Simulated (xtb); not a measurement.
# GFN1-xTB run of C3H6OS (mercaptoacetone)

What is the vertical singlet–triplet gap of C3H6OS (mercaptoacetone) at GFN1-xTB? 

Program for the calculation: xtb 6.7.1.

16 further runs of the same task are left out: 16 set aside as unsound or not needed.

### 1 The structure to begin with

The species is C3H6OS (11 atoms), meant as a singlet with charge 0. SMILES: `CC(=O)CS`. The coordinates come from a GFN2-xTB relaxation. This is one conformer, not always the lowest.

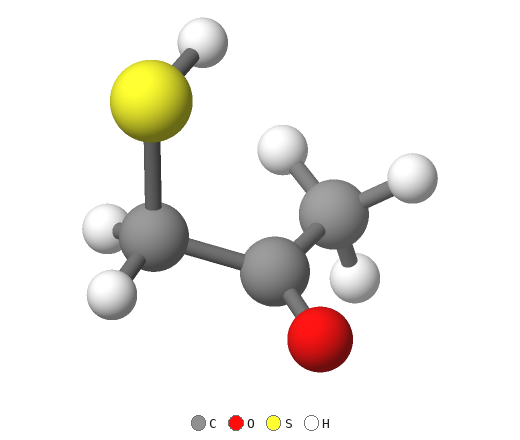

Viewed from a chosen angle; carbon grey, oxygen red, sulfur yellow, hydrogen white.

### 2 Energy and forces at GFN1-xTB

Input file mol.coord:

```
$coord
     -1.460040198408     -0.368704464176      2.072009106607  c
     -0.415021651490      1.508511673505      0.198780291049  c
     -0.338166490002      3.742205747335      0.603408448854  o
      0.569487864917      0.384993903370     -2.241612026292  c
      3.708020601741     -0.960925734372     -1.677528778092  s
     -1.212580562389     -2.313667283424      1.465690479521  h
     -0.567579241531     -0.081730654890      3.902000988434  h
     -3.467590746905      0.015457959699      2.309585474995  h
      0.863642633476      1.858734616182     -3.647889516455  h
     -0.657114465316     -1.092431775385     -2.982989379506  h
      2.976942255907     -2.692425090583     -0.001436191855  h
$end
```

Command:

```sh
$ xtb --json --gfn 1 --grad --parallel 1 -- mol.coord | tee mol.out
```

Output:

```text
* xtb version 6.7.1
   ID    Z sym.   atoms
    1    6 c      1, 2, 4
    2    8 o      3
    3   16 s      5
    4    1 h      6-11

           -------------------------------------------------
          |                Calculation Setup                |
           -------------------------------------------------

          program call               : xtb --json --gfn 1 --grad --parallel 1 -- mol.coord
          coordinate file            : mol.coord
          omp threads                :                     1

           -------------------------------------------------
          |                 G F N 1 - x T B                 |
           -------------------------------------------------

      * Hamiltonian:
        H0-scaling (s, p, d)           1.850000    2.250000    2.000000
        zeta-weighting                 0.000000
      * Dispersion:
        s8                             2.400000
        a1                             0.630000
        a2                             5.000000
        s9                             0.000000
      * Repulsion:
        kExp                           1.500000
        rExp                           1.000000
      * Coulomb:
        alpha                          2.000000
        third order                    atomic
        anisotropic                    false
      * Halogen bond correction:
        rad-scale                      1.300000
        damping                        0.440000

          ...................................................
          :                      SETUP                      :
          :.................................................:
          :  # basis functions                  38          :
          :  # atomic orbitals                  37          :
          :  # shells                           23          :
          :  # electrons                        30          :
          :  # halogen bonds                     0          :
          :  max. iterations                   250          :
          :  Hamiltonian                  GFN1-xTB          :
          :  restarted?                      false          :
          :  GBSA solvation                  false          :
          :  PC potential                    false          :
          :  electronic temp.          300.0000000     K    :
          :  accuracy                    1.0000000          :
          :  -> integral cutoff          0.2500000E+02      :
          :  -> integral neglect         0.1000000E-07      :
          :  -> SCF convergence          0.1000000E-05 Eh   :
          :  -> wf. convergence          0.2000000E-04 e    :
          :  Broyden damping             0.4000000          :
          :  net charge                          0          :
          :  unpaired electrons                  0          :
          ...................................................

 iter      E             dE          RMSdq      gap      omega  full diag
   1    -18.0391087 -0.180391E+02  0.735E+00    4.35       0.0  T
   2    -18.1205753 -0.814666E-01  0.442E+00    3.28       1.0  T
   3    -18.1197618  0.813490E-03  0.176E+00    3.65       1.0  T
   4    -18.1263340 -0.657221E-02  0.128E-01    3.44       1.0  T
   5    -18.1264170 -0.829054E-04  0.417E-02    3.48       1.0  T
   6    -18.1264336 -0.166949E-04  0.725E-03    3.46       4.2  T
   7    -18.1264343 -0.645398E-06  0.937E-04    3.47      32.2  T
   8    -18.1264343  0.252605E-09  0.645E-04    3.47      46.8  T
   9    -18.1264343 -0.352515E-08  0.632E-05    3.47     477.4  T
  10    -18.1264343  0.524274E-10  0.929E-05    3.47     324.7  T

   *** convergence criteria satisfied after 10 iterations ***

         #    Occupation            Energy/Eh            Energy/eV
      -------------------------------------------------------------
         1        2.0000           -0.8755958             -23.8262
       ...           ...                  ...                  ...
         9        2.0000           -0.5473954             -14.8954
        10        2.0000           -0.5321248             -14.4799
        11        2.0000           -0.5319316             -14.4746
        12        2.0000           -0.5150561             -14.0154
        13        2.0000           -0.5055449             -13.7566
        14        2.0000           -0.4536381             -12.3441
        15        2.0000           -0.4141612             -11.2699 (HOMO)
        16                         -0.2868173              -7.8047 (LUMO)
        17                         -0.1944001              -5.2899
        18                         -0.1614101              -4.3922
        19                         -0.1368549              -3.7240
        20                         -0.1136599              -3.0928
       ...                                ...                  ...
        37                          0.7115507              19.3623
      -------------------------------------------------------------
                  HL-Gap            0.1273439 Eh            3.4652 eV
             Fermi-level           -0.3504892 Eh           -9.5373 eV

 SCC (total)                   0 d,  0 h,  0 min,  0.009 sec
 SCC setup                      ...        0 min,  0.000 sec (  1.661%)
 Dispersion                     ...        0 min,  0.000 sec (  0.399%)
 classical contributions        ...        0 min,  0.000 sec (  0.229%)
 integral evaluation            ...        0 min,  0.002 sec ( 24.250%)
 iterations                     ...        0 min,  0.002 sec ( 27.088%)
 molecular gradient             ...        0 min,  0.004 sec ( 45.036%)
 printout                       ...        0 min,  0.000 sec (  1.236%)

         :::::::::::::::::::::::::::::::::::::::::::::::::::::
         ::                     SUMMARY                     ::
         :::::::::::::::::::::::::::::::::::::::::::::::::::::
         :: total energy             -17.959853341434 Eh    ::
         :: gradient norm              0.012181339194 Eh/a0 ::
         :: HOMO-LUMO gap              3.465204437056 eV    ::
         ::.................................................::
         :: SCC energy               -18.126434297839 Eh    ::
         :: -> electrostatic           0.052953984399 Eh    ::
         :: repulsion energy           0.170513797557 Eh    ::
         :: dispersion energy         -0.003932841152 Eh    ::
         :: halogen bond corr.         0.000000000000 Eh    ::
         :: add. restraining           0.000000000000 Eh    ::
         :: total charge              -0.000000000000 e     ::
         :::::::::::::::::::::::::::::::::::::::::::::::::::::

           -------------------------------------------------
          |                Property Printout                |
           -------------------------------------------------

    * Orbital Energies and Occupations

         #    Occupation            Energy/Eh            Energy/eV
      -------------------------------------------------------------
         1        2.0000           -0.8755958             -23.8262
       ...           ...                  ...                  ...
         3        2.0000           -0.6842820             -18.6203
         4        2.0000           -0.6672675             -18.1573
         5        2.0000           -0.6197493             -16.8642
         6        2.0000           -0.5967231             -16.2377
         7        2.0000           -0.5888731             -16.0241
         8        2.0000           -0.5795553             -15.7705
         9        2.0000           -0.5473954             -14.8954
        10        2.0000           -0.5321248             -14.4799
        11        2.0000           -0.5319316             -14.4746
        12        2.0000           -0.5150561             -14.0154
        13        2.0000           -0.5055449             -13.7566
        14        2.0000           -0.4536381             -12.3441
        15        2.0000           -0.4141612             -11.2699 (HOMO)
        16                         -0.2868173              -7.8047 (LUMO)
        17                         -0.1944001              -5.2899
        18                         -0.1614101              -4.3922
        19                         -0.1368549              -3.7240
        20                         -0.1136599              -3.0928
        21                         -0.0970651              -2.6413
        22                         -0.0818718              -2.2278
        23                         -0.0720096              -1.9595
        24                         -0.0663018              -1.8042
        25                         -0.0451463              -1.2285
        26                         -0.0389909              -1.0610
       ...                                ...                  ...
        37                          0.7115507              19.3623
      -------------------------------------------------------------
                  HL-Gap            0.1273439 Eh            3.4652 eV
             Fermi-level           -0.3504892 Eh           -9.5373 eV

  Mulliken/CM5 charges         n(s)   n(p)   n(d)
     1c    -0.13612 -0.27959   1.021  3.115  0.000
     2c     0.40185  0.42233   1.063  2.535  0.000
     3o    -0.48391 -0.53466   1.726  4.758  0.000
     4c    -0.02881 -0.11530   1.051  2.978  0.000
     5s    -0.15241 -0.24143   1.920  4.238 -0.005
     6h     0.03448  0.08839   0.966  0.000  0.000
     7h     0.06840  0.12278   0.932  0.000  0.000
     8h     0.06944  0.12349   0.931  0.000  0.000
     9h     0.06484  0.12484   0.935  0.000  0.000
    10h     0.03562  0.09281   0.964  0.000  0.000
    11h     0.12662  0.19633   0.873  0.000  0.000

Wiberg/Mayer (AO) data.
largest (>0.10) Wiberg bond orders for each atom

 ---------------------------------------------------------------------------
     #   Z sym  total        # sym  WBO       # sym  WBO       # sym  WBO
 ---------------------------------------------------------------------------
     1   6 c    3.995 --     2 c    0.995     6 h    0.987     7 h    0.966
                             8 h    0.959
     2   6 c    3.854 --     3 o    1.806     1 c    0.995     4 c    0.989
     3   8 o    2.013 --     2 c    1.806
     4   6 c    3.984 --     2 c    0.989    10 h    0.979     9 h    0.976
                             5 s    0.959
     5  16 s    2.033 --    11 h    0.974     4 c    0.959
     6   1 h    1.005 --     1 c    0.987
     7   1 h    1.001 --     1 c    0.966
     8   1 h    1.001 --     1 c    0.959
     9   1 h    1.008 --     4 c    0.976
    10   1 h    1.011 --     4 c    0.979
    11   1 h    0.992 --     5 s    0.974
 ---------------------------------------------------------------------------

Topologies differ in total number of bonds
Writing topology from bond orders to xtbtopo.mol

 dipole moment from electron density (au)
     X       Y       Z
  -0.4688  -1.6672  -0.0133  total (Debye):    4.402

           -------------------------------------------------
          | TOTAL ENERGY              -17.959853341434 Eh   |
          | GRADIENT NORM               0.012181339194 Eh/α |
          | HOMO-LUMO GAP               3.465204437056 eV   |
           -------------------------------------------------

------------------------------------------------------------------------
------------------------------------------------------------------------
 total:
 * wall-time:     0 d,  0 h,  0 min,  0.015 sec
 *  cpu-time:     0 d,  0 h,  0 min,  0.015 sec
 * ratio c/w:     0.999 speedup
 SCF:
 * wall-time:     0 d,  0 h,  0 min,  0.009 sec
 *  cpu-time:     0 d,  0 h,  0 min,  0.009 sec
 * ratio c/w:     0.999 speedup
```

Standard error:

```text
normal termination of xtb
```

Wall time 0.034 s (1 thread of Intel Xeon Platinum 8375C at 2.90GHz (Ice Lake), shared host).

[end of part 1 of 2]
